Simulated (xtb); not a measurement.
## C$_{3}$H$_{6}$OSi: geometry relaxation (part 1 of 2)

System: C$_{3}$H$_{6}$OSi, SMILES [SiH3]C1=CCO1.
Method: GFN2-xTB, GBSA solvent dmso (xtb 6.7.1).

The geometry was optimised with GFN2-xTB.

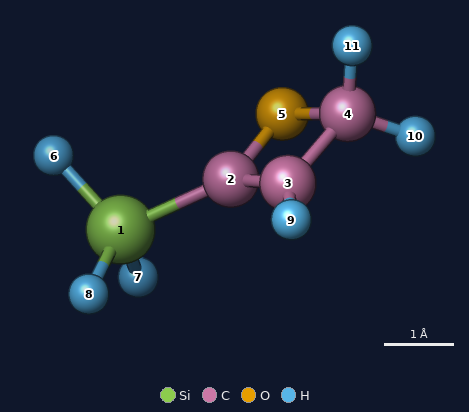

Figure 1. The input geometry (ball-and-stick view, seen at a tilt; atoms are numbered from 1 in the order of the input).

## The input (mol.coord)
```
$coord
     -3.557031484383      1.141867010805     -0.255566561094  si
     -0.186062434231      0.085623490707     -0.046449468143  c
      1.334430102904     -1.392973818245      1.350662850315  c
      3.468573404489     -0.652295663698     -0.350525298857  c
      1.689793100640      0.877815579411     -1.725886869621  o
     -3.664953743360      3.893535015395     -0.002381054917  h
     -4.602805921751      0.366606868177     -2.695486446905  h
     -4.887644340516     -0.096451621401      1.829330477683  h
      1.164392546211     -2.590360982592      2.966794426617  h
      4.271782596500     -2.128455225950     -1.543830654774  h
      4.969563968018      0.495127141913      0.473319702435  h
$end
```

## File input.inp
```
$gbsa
   gbsagrid=extreme
$end
```

Run on 1 thread of Intel Xeon @ 2.70GHz, 189 GiB of memory available, shared host.

Command:
```bash
xtb mol.coord --gbsa dmso -o --gfn 2 -I input.inp > out.txt
```

## Log
```
* xtb version 6.7.1
   ID    Z sym.   atoms
    1   14 si     1
    2    6 c      2-4
    3    8 o      5
    4    1 h      6-11

           -------------------------------------------------
          |                Calculation Setup                |
           -------------------------------------------------

          program call               : xtb mol.coord --gbsa dmso -o --gfn 2 -I input.inp
          coordinate file            : mol.coord
          omp threads                :                     1

           -------------------------------------------------
          |                 G F N 2 - x T B                 |
           -------------------------------------------------

      * Hamiltonian:
        H0-scaling (s, p, d)           1.850000    2.230000    2.230000
        zeta-weighting                 0.500000
      * Dispersion:
        s8                             2.700000
        a1                             0.520000
        a2                             5.000000
        s9                             5.000000
      * Repulsion:
        kExp                           1.500000    1.000000
        rExp                           1.000000
      * Coulomb:
        alpha                          2.000000
        third order                    shell-resolved
        anisotropic                    true
        a3                             3.000000
        a5                             4.000000
        cn-shift                       1.200000
        cn-exp                         4.000000
        max-rad                        5.000000

      * Solvation model:               GBSA
        Solvent                        dmso
        Parameter file                 internal GFN2-xTB/GBSA
        Dielectric constant                4.6680E+01
        Reference state                gsolv [1 M gas/solution]
        Free energy shift                  5.1617E-03 Eh       3.2390E+00 kcal/mol
        Temperature                        2.9815E+02 K
        Density                            1.1000E+00 kg/L
        Solvent mass                       7.8130E+01 g/mol
        Interaction kernel             Still
        Born radius scaling (c1)           1.6395E+00
        Born radii integrator          GBOBC
        Born offset                        2.2292E-03 a0       4.2127E-03 AA
        H-bond correction              true
        Ion screening                  false
        Surface tension                    1.0000E-05 Eh       1.5569E+01 dyn/cm
        Grid points                              5810 per atom

          ...................................................
          :                      SETUP                      :
          :.................................................:
          :  # basis functions                  32          :
          :  # atomic orbitals                  31          :
          :  # shells                           17          :
          :  # electrons                        28          :
          :  max. iterations                   250          :
          :  Hamiltonian                  GFN2-xTB          :
          :  restarted?                      false          :
          :  GBSA solvation                   true          :
          :  PC potential                    false          :
          :  electronic temp.          300.0000000     K    :
          :  accuracy                    1.0000000          :
          :  -> integral cutoff          0.2500000E+02      :
          :  -> integral neglect         0.1000000E-07      :
          :  -> SCF convergence          0.1000000E-05 Eh   :
          :  -> wf. convergence          0.1000000E-03 e    :
          :  Broyden damping             0.4000000          :
          :  net charge                          0          :
          :  unpaired electrons                  0          :
          ...................................................

 iter      E             dE          RMSdq      gap      omega  full diag
   1    -15.3280596 -0.153281E+02  0.564E+00    4.35       0.0  T
   2    -15.3822581 -0.541986E-01  0.254E+00    3.85       1.0  T
   3    -15.3823935 -0.135353E-03  0.132E+00    4.01       1.0  T
   4    -15.3833095 -0.916032E-03  0.661E-01    4.00       1.0  T
   5    -15.3832308  0.787573E-04  0.422E-01    4.04       1.0  T
   6    -15.3839881 -0.757318E-03  0.210E-01    4.03       1.0  T
   7    -15.3840403 -0.522383E-04  0.687E-02    4.02       1.0  T
   8    -15.3840420 -0.165080E-05  0.287E-02    4.02       1.1  T
   9    -15.3840427 -0.744761E-06  0.132E-02    4.02       2.3  T
  10    -15.3840428 -0.117655E-06  0.335E-03    4.02       9.0  T
  11    -15.3840429 -0.224223E-07  0.125E-03    4.02      24.1  T
  12    -15.3840429 -0.273075E-08  0.203E-04    4.02     148.8  T
  13    -15.3840429  0.138799E-09  0.276E-04    4.02     109.4  T

   *** convergence criteria satisfied after 13 iterations ***

         #    Occupation            Energy/Eh            Energy/eV
      -------------------------------------------------------------
         1        2.0000           -0.7342604             -19.9802
       ...           ...                  ...                  ...
         8        2.0000           -0.5075658             -13.8116
         9        2.0000           -0.4561877             -12.4135
        10        2.0000           -0.4518109             -12.2944
        11        2.0000           -0.4382581             -11.9256
        12        2.0000           -0.4379684             -11.9177
        13        2.0000           -0.4120664             -11.2129
        14        2.0000           -0.3852214             -10.4824 (HOMO)
        15                         -0.2375560              -6.4642 (LUMO)
        16                         -0.1903871              -5.1807
        17                         -0.1856532              -5.0519
        18                         -0.1638933              -4.4598
        19                         -0.1054047              -2.8682
       ...                                ...                  ...
        31                          0.7327971              19.9404
      -------------------------------------------------------------
                  HL-Gap            0.1476654 Eh            4.0182 eV
             Fermi-level           -0.3113887 Eh           -8.4733 eV

 SCC (total)                   0 d,  0 h,  0 min,  0.009 sec
 SCC setup                      ...        0 min,  0.002 sec ( 27.554%)
 Dispersion                     ...        0 min,  0.000 sec (  0.608%)
 classical contributions        ...        0 min,  0.000 sec (  0.198%)
 integral evaluation            ...        0 min,  0.001 sec ( 11.868%)
 iterations                     ...        0 min,  0.003 sec ( 37.485%)
 molecular gradient             ...        0 min,  0.002 sec ( 21.303%)
 printout                       ...        0 min,  0.000 sec (  0.872%)

         :::::::::::::::::::::::::::::::::::::::::::::::::::::
         ::                     SUMMARY                     ::
         :::::::::::::::::::::::::::::::::::::::::::::::::::::
         :: total energy             -15.212408927357 Eh    ::
         :: total w/o Gsasa/hb       -15.207860595310 Eh    ::
         :: gradient norm              0.005430637300 Eh/a0 ::
         :: HOMO-LUMO gap              4.018180364612 eV    ::
         ::.................................................::
         :: SCC energy               -15.384038386826 Eh    ::
         :: -> isotropic ES            0.031536076647 Eh    ::
         :: -> anisotropic ES          0.002329542932 Eh    ::
         :: -> anisotropic XC          0.004125593581 Eh    ::
         :: -> dispersion             -0.006357739873 Eh    ::
         :: -> Gsolv                  -0.005216955077 Eh    ::
         ::    -> Gelec               -0.000668623029 Eh    ::
         ::    -> Gsasa               -0.008062860697 Eh    ::
         ::    -> Ghb                 -0.001647209496 Eh    ::
         ::    -> Gshift               0.005161738145 Eh    ::
         :: repulsion energy           0.171629459468 Eh    ::
         :: add. restraining           0.000000000000 Eh    ::
         :: total charge               0.000000000000 e     ::
         :::::::::::::::::::::::::::::::::::::::::::::::::::::

      -----------------------------------------------------------
     |                   =====================                   |
     |                        A N C O P T                        |
     |                   =====================                   |
     |               Approximate Normal Coordinate               |
     |                Rational Function Optimizer                |
      -----------------------------------------------------------
      -----------------------------------------------------------
     |                   =====================                   |
     |                        A N C O P T                        |
     |                   =====================                   |
     |               Approximate Normal Coordinate               |
     |                Rational Function Optimizer                |
      -----------------------------------------------------------

          ...................................................
          :                      SETUP                      :
          :.................................................:
          :   optimization level            normal          :
          :   max. optcycles                   200          :
          :   ANC micro-cycles                  20          :
          :   degrees of freedom                27          :
          :.................................................:
          :   RF solver                   davidson          :
          :   write xtbopt.log                true          :
          :   linear?                        false          :
          :   energy convergence         0.5000000E-05 Eh   :
          :   grad. convergence          0.1000000E-02 Eh/α :
          :   maxmium RF displ.          1.0000000          :
          :   Hlow (freq-cutoff)         0.1000000E-01      :
          :   Hmax (freq-cutoff)         5.0000000          :
          :   S6 in model hess.         20.0000000          :
          ...................................................

generating ANC from exact Hessian ...
Using Lindh-Hessian (1995)
 Shifting diagonal of input Hessian by    7.6408800899945041E-003
 Lowest  eigenvalues of input Hessian
    0.000000    0.000000    0.000000    0.000000    0.000000    0.000000
    0.010000    0.013346    0.015987    0.023503    0.024160    0.029287
    0.035627    0.050214    0.054545    0.080718    0.108556    0.123213
 Highest eigenvalues
    0.949439    1.142529    1.153510    1.475513    1.584120    1.877095

........................................................................
.............................. CYCLE    1 ..............................
........................................................................

 iter      E             dE          RMSdq      gap      omega  full diag
   1    -15.3840429 -0.153840E+02  0.169E-04    4.02       0.0  T
   2    -15.3840429 -0.798313E-10  0.544E-05    4.02     553.9  T
   3    -15.3840429 -0.616573E-11  0.254E-05    4.02    1188.7  T
     SCC iter.                  ...        0 min,  0.001 sec
     gradient                   ...        0 min,  0.002 sec
 * total energy  :   -15.2124089 Eh     change       -0.2312817E-09 Eh
   gradient norm :     0.0054299 Eh/α   predicted     0.0000000E+00 (-100.00%)
   displ. norm   :     0.0217846 α      lambda       -0.4293589E-04
   maximum displ.:     0.0185404 α      in ANC's #5, #3, #17, ...

........................................................................
.............................. CYCLE    2 ..............................
........................................................................

 iter      E             dE          RMSdq      gap      omega  full diag
   1    -15.3831651 -0.153832E+02  0.567E-02    4.01       0.0  T
   2    -15.3831655 -0.341229E-06  0.371E-02    4.01       1.0  T
   3    -15.3831612  0.427356E-05  0.262E-02    4.01       1.2  T
   4    -15.3831662 -0.495517E-05  0.715E-03    4.01       4.2  T
   5    -15.3831662 -0.240872E-07  0.486E-03    4.01       6.2  T
   6    -15.3831662 -0.254033E-08  0.198E-03    4.01      15.2  T
   7    -15.3831662 -0.228416E-08  0.511E-04    4.01      59.0  T
   8    -15.3831662 -0.121258E-09  0.124E-04    4.01     242.8  T
     SCC iter.                  ...        0 min,  0.002 sec
     gradient                   ...        0 min,  0.002 sec
 * total energy  :   -15.2124366 Eh     change       -0.2764279E-04 Eh
   gradient norm :     0.0024903 Eh/α   predicted    -0.2147721E-04 ( -22.30%)
   displ. norm   :     0.0056792 α      lambda       -0.8891321E-05
   maximum displ.:     0.0030192 α      in ANC's #14, #25, #5, ...

........................................................................
.............................. CYCLE    3 ..............................
........................................................................

 iter      E             dE          RMSdq      gap      omega  full diag
   1    -15.3827668 -0.153828E+02  0.129E-02    4.01       0.0  T
   2    -15.3827670 -0.130785E-06  0.934E-03    4.01       3.2  T
   3    -15.3827672 -0.278696E-06  0.550E-03    4.01       5.5  T
   4    -15.3827673 -0.871668E-07  0.206E-03    4.01      14.6  T
   5    -15.3827673 -0.642672E-08  0.116E-03    4.01      26.0  T
   6    -15.3827673 -0.304421E-09  0.760E-04    4.01      39.7  T
   7    -15.3827673 -0.372756E-09  0.215E-04    4.01     140.0  T
     SCC iter.                  ...        0 min,  0.002 sec
     gradient                   ...        0 min,  0.002 sec
 * total energy  :   -15.2124417 Eh     change       -0.5151006E-05 Eh
   gradient norm :     0.0008267 Eh/α   predicted    -0.4446900E-05 ( -13.67%)
   displ. norm   :     0.0031788 α      lambda       -0.9326035E-06
   maximum displ.:     0.0016885 α      in ANC's #3, #5, #25, ...

........................................................................
.............................. CYCLE    4 ..............................
........................................................................

 iter      E             dE          RMSdq      gap      omega  full diag
   1    -15.3828169 -0.153828E+02  0.771E-03    4.01       0.0  T
   2    -15.3828169 -0.362164E-07  0.542E-03    4.01       5.6  T
   3    -15.3828170 -0.346241E-07  0.367E-03    4.01       8.2  T
   4    -15.3828170 -0.457993E-07  0.574E-04    4.01      52.5  T
   5    -15.3828170 -0.188489E-08  0.250E-04    4.01     120.4  T
     SCC iter.                  ...        0 min,  0.002 sec
     gradient                   ...        0 min,  0.002 sec
 * total energy  :   -15.2124424 Eh     change       -0.6809917E-06 Eh
   gradient norm :     0.0002410 Eh/α   predicted    -0.4650196E-06 ( -31.71%)
   displ. norm   :     0.0014955 α      lambda       -0.9964064E-07
   maximum displ.:     0.0010068 α      in ANC's #3, #5, #14, ...

   *** GEOMETRY OPTIMIZATION CONVERGED AFTER 4 ITERATIONS ***

------------------------------------------------------------------------
 total energy gain   :        -0.0000335 Eh       -0.0210 kcal/mol
 total RMSD          :         0.0078113 a0        0.0041 Å
 total power (kW/mol):        -0.0219722 (step)   -3.2966 (real)
------------------------------------------------------------------------
```

The xtb run behind this (11 atoms in its input) took 0.096 s on one thread of Intel Xeon at 2.7 GHz. The machine was shared, so the time is rough.
